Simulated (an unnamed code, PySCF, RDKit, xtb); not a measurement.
**CHB3: a search for the lowest isomer**

Given the formula CHB3 and nothing else, which arrangement of the atoms is the most stable in the gas at 298.15 K, and what are its properties?

Plan: many cheap relaxations first (GFN2-xTB), then density-functional screening, relaxation at B3LYP/6-31G*, vibrations and a final energy. The numbers are computed, not measured.

7 further runs of the same task are left out: 7 set aside as unsound or not needed.

### Step 1. Drawing up candidates

All bonding patterns within simple valence rules are listed by program: one Lewis structure each, at most two rings and one unusual centre or charged pair. O–O, O–halogen and N–halogen bonds and N–N–N chains are not drawn. That gives 17 candidates.

c014 [B]C1=BB1; c053 [B+]=[B-]=C=B; c130 B1=BC=B1; c156 [B]C1B=B1; c268 [B]C1B=B1 (triplet); c348 B1=[B-]2[B+][C@H]12; c388 [B+]1B2C=[B-]12; c599 [B]C1=BB1 (triplet); c626 [CH+]=[b-]1bb1; c672 B1B2[C+]=[B-]12; c685 B1=C2[B+][B@H-]12; c688 B#CB=B; c852 B1=C2BB12; c873 B#C[BH-]=[B+]; c909 [B+]=[B-]1B=C1; c951 B=B[B-]#[C+]; c952 B=C1B=B1.

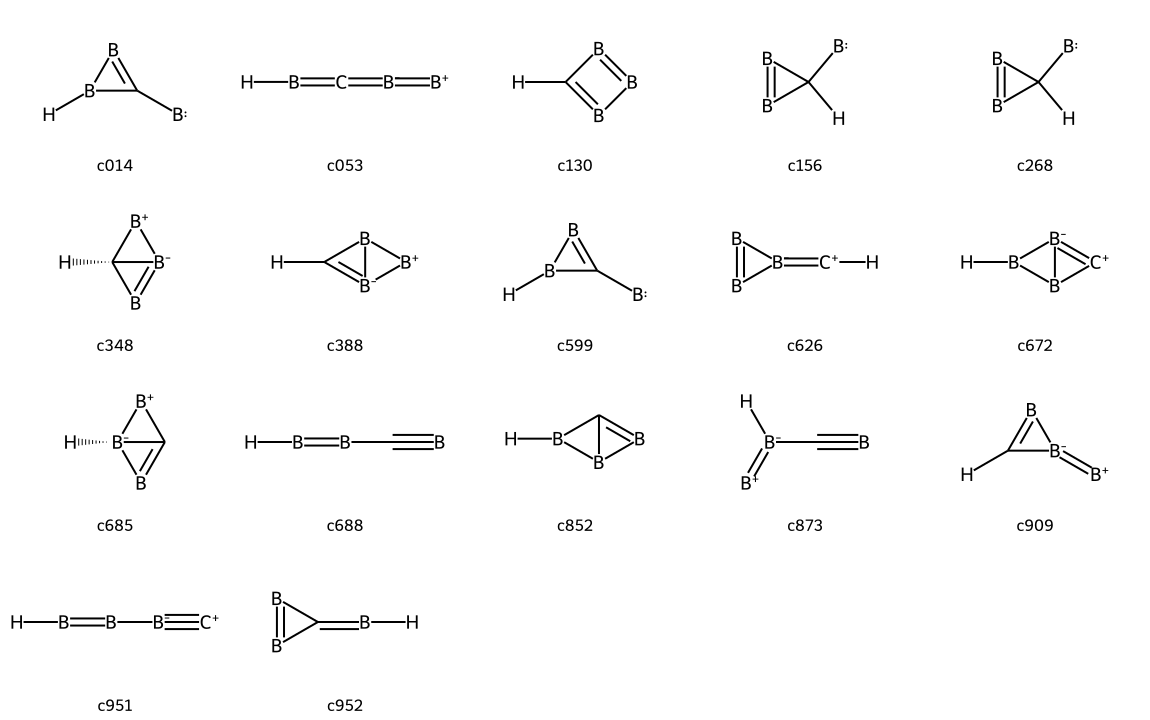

Structural formulas of the candidates.

Candidates are built by distance geometry, with a force field where one applies, in up to four conformers (letters a to d). 6 starts with atoms placed at random are added, to find patterns that the rules miss.

### Step 2. Search with GFN2-xTB

All 23 starts are relaxed the same way. One of them, c268a (enumerated, embedded by distance geometry and UFF), in full:

Contents of start.xyz:

```xyz
5
c268a
C     -0.318193     0.323627    -1.251530
B     -1.546003    -0.655578    -0.814026
B     -0.361765     0.978998    -2.583418
B      0.106105    -0.318609    -2.737222
H      0.340008     0.402121    -0.440021
```

Launch:

```bash
$ xtb start.xyz --gfn 2 --opt --uhf 2
```

The log of the run (excerpt; [...] marks lines left out):

```text
* xtb version 6.7.1
[...]
          :  # basis functions                  17          :
[...]
          :  # electrons                        14          :
[...]
          :  Hamiltonian                  GFN2-xTB          :
[...]
          :  net charge                          0          :
          :  unpaired electrons                  2          :
[...]
   *** convergence criteria satisfied after 24 iterations ***
[...]
   *** GEOMETRY OPTIMIZATION CONVERGED AFTER 40 ITERATIONS ***
[...]
   *** convergence criteria satisfied after 3 iterations ***
[...]
         ::                     SUMMARY                     ::
         :::::::::::::::::::::::::::::::::::::::::::::::::::::
         :: total energy              -5.971395739758 Eh    ::
         :: gradient norm              0.000970765766 Eh/a0 ::
         :: HOMO-LUMO gap              0.361399824072 eV    ::
         ::.................................................::
         :: SCC energy                -6.090626506614 Eh    ::
         :: -> isotropic ES            0.034172516813 Eh    ::
         :: -> anisotropic ES          0.001952906235 Eh    ::
         :: -> anisotropic XC         -0.009578916410 Eh    ::
         :: -> dispersion             -0.002774450484 Eh    ::
         :: repulsion energy           0.119230766857 Eh    ::
         :: add. restraining           0.000000000000 Eh    ::
         :: total charge               0.000000000109 e     ::
         :::::::::::::::::::::::::::::::::::::::::::::::::::::
[...]
         8        0.9993           -0.2696586              -7.3378 (HOMO)
         9        0.0009           -0.2563774              -6.9764 (LUMO)
[...]
          | TOTAL ENERGY               -5.971395739758 Eh   |
          | GRADIENT NORM               0.000970765766 Eh/α |
          | HOMO-LUMO GAP               0.361399824072 eV   |
           -------------------------------------------------
[...]
```

### Step 3. The minima found

23 of the 23 relaxations converged; 7 ended on a minimum already found. 16 distinct structures remain:

| label | start | SMILES after | spin | energy (kcal/mol) | note |
| --- | --- | --- | --- | --- | --- |
| c852a | drawn | B1=C2BB12 | singlet | 0.0 |  |
| c672a | drawn and random | B1=C2[B+][B@H-]12 | singlet | 10.7 | bonds changed |
| c016 | random | B1B2[C+]=[B-]12 | singlet | 12.0 |  |
| c779 | random | B1B2[C+]=[B-]12 | singlet | 12.7 |  |
| c688a | drawn | B#CB=B | singlet | 13.5 |  |
| c053a | drawn | [B+]=[B-]=C=B | singlet | 14.1 |  |
| c952a | drawn | B=C1B=B1 | singlet | 15.3 |  |
| c381 | random and drawn | [B]C1=BB1 | singlet | 19.6 |  |
| c903 | random and drawn | [B]C1=BB1 | singlet | 20.1 |  |
| c156a | drawn | [B+]1B2C=[B-]12 | singlet | 25.3 | bonds changed |
| c348a | drawn | B1=[B-]2[B+][C@H]12 | singlet | 27.8 |  |
| c599a | drawn | [B]C1=BB1 | triplet | 32.0 |  |
| c951a | drawn | [BH+]B1[B-]#C1 | singlet | 33.4 | bonds changed |
| c909a | drawn | [B+]=[B-]1B=C1 | singlet | 47.9 |  |
| c626a | drawn | [CH+]=[b-]1bb1 | singlet | 51.3 |  |
| c268a | drawn | [B][B][CH][B] ‡ | triplet | 76.9 | bonds changed |

‡ marks the bonded skeleton alone, with all bonds drawn single: no Lewis structure was assigned that passes a check against the bond lengths.

GFN2-xTB has no spin polarisation, so it can't rank spin states and is rough for open shells.

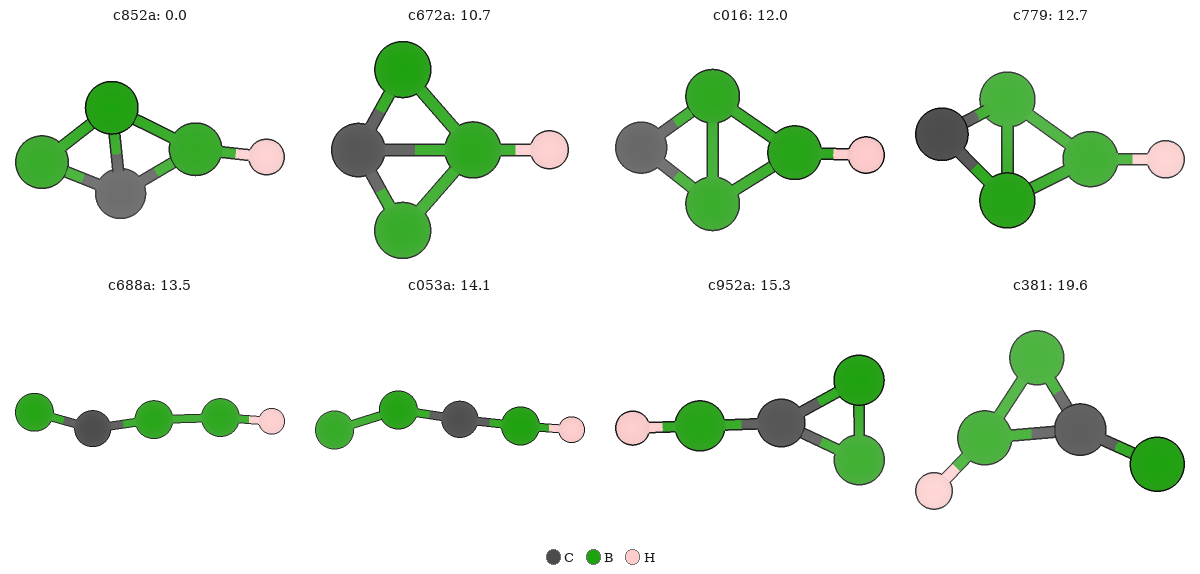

The 8 lowest minima that did not fall apart, with their GFN2-xTB energies in kcal/mol.

### Step 4. Second filter: single points

A choice of the minima (the low ones first, few conformers of a pattern, up to a cap) and the lowest that fell apart get a single point at r2SCAN-D4/def2-SVP on the tight-binding geometry, and one at HF/STO-3G for comparison. The lowest singlets are also tried as triplets at the same geometry (label ending in t). The first, c852a:

Contents of input.yaml:

```yaml
crystal:
  periodic: [false, false, false]
  atoms:
    - {symbol: C, position_ang: [-0.408733, -0.641304, -1.130055]}
    - {symbol: B, position_ang: [-1.755939, -0.859897, -1.522447]}
    - {symbol: B, position_ang: [0.286159, 0.588228, -1.609081]}
    - {symbol: B, position_ang: [-1.213661, 0.463622, -2.120838]}
    - {symbol: H, position_ang: [1.337946, 1.068153, -1.491743]}
basis:
  gaussian:
    orbitals: def2-SVP
hamiltonian:
  xc: {name: r2SCAN}
  dispersion: d4
scf:
  lower_state_search: off
```

Launch:

```bash
$ dft run input.yaml --threads 1 --pin off --max-ram 2610MiB --events-out events.jsonl --progress --plain --runs-dir runs
```

The log of the run (excerpt; [...] marks lines left out):

```text
Warning: RAYON_NUM_THREADS=1 ignored (pool sized by the plan → 1); use --threads N
Functional definition: r2SCAN
  name "r2SCAN"
[...]
678 factors; their error is unknown
[...]
mean field -3071.82883960 eV, -112.8876276949 hartree, gradient 1.8e-6 eV, S^2 0.000000; 0 other end points of the search recorded, 0 dependent functions left out
reference -3071.82884805 eV, -112.8876280056 hartree; 11, 11 occupied and 50, 50 virtual orbitals, 678 factors
Total energy: -3071.84853433 eV, -112.8883514630 hartree
Checks for a lower state left out: stability, starts, cluster_reference, orbital_swaps, neighbouring_geometries, increment
```

Wall time 2.5 s (1 thread of Intel Xeon at 2.50GHz (Skylake/Cascade Lake), shared host).

Relative energies in kcal/mol, each column from its lowest structure that stays in one piece:

| label | SMILES | spin | GFN2-xTB | HF/STO-3G | r2SCAN-D4/def2-SVP |
| --- | --- | --- | --- | --- | --- |
| c852a | B1=C2BB12 | singlet | 0.0 | 7.4 | 0.0 |
| c016 | B1B2[C+]=[B-]12 | singlet | 12.0 | 0.0 | 1.5 |
| c779 | B1B2[C+]=[B-]12 | singlet | 12.7 | 3.2 | 3.7 |
| c852at | B1=C2BB12 | triplet | – | – | 12.3 |
| c156a | [B+]1B2C=[B-]12 | singlet | 25.3 | 44.9 | 17.4 |
| c672a | B1=C2[B+][B@H-]12 | singlet | 10.7 | 42.5 | 20.2 |
| c016t | B1B2[C+]=[B-]12 | triplet | – | – | 22.0 |
| c599a | [B]C1=BB1 | triplet | 32.0 | 3.3 | 30.8 |
| c381 | [B]C1=BB1 | singlet | 19.6 | 25.5 | 36.4 |
| c903 | [B]C1=BB1 | singlet | 20.1 | 25.6 | 37.6 |
| c348a | B1=[B-]2[B+][C@H]12 | singlet | 27.8 | 80.8 | 38.8 |
| c053a | [B+]=[B-]=C=B | singlet | 14.1 | 36.7 | 44.6 |
| c688a | B#CB=B | singlet | 13.5 | 75.1 | 54.1 |
| c952a | B=C1B=B1 | singlet | 15.3 | 82.8 | 57.2 |

(Continued in part 2 of 3.)
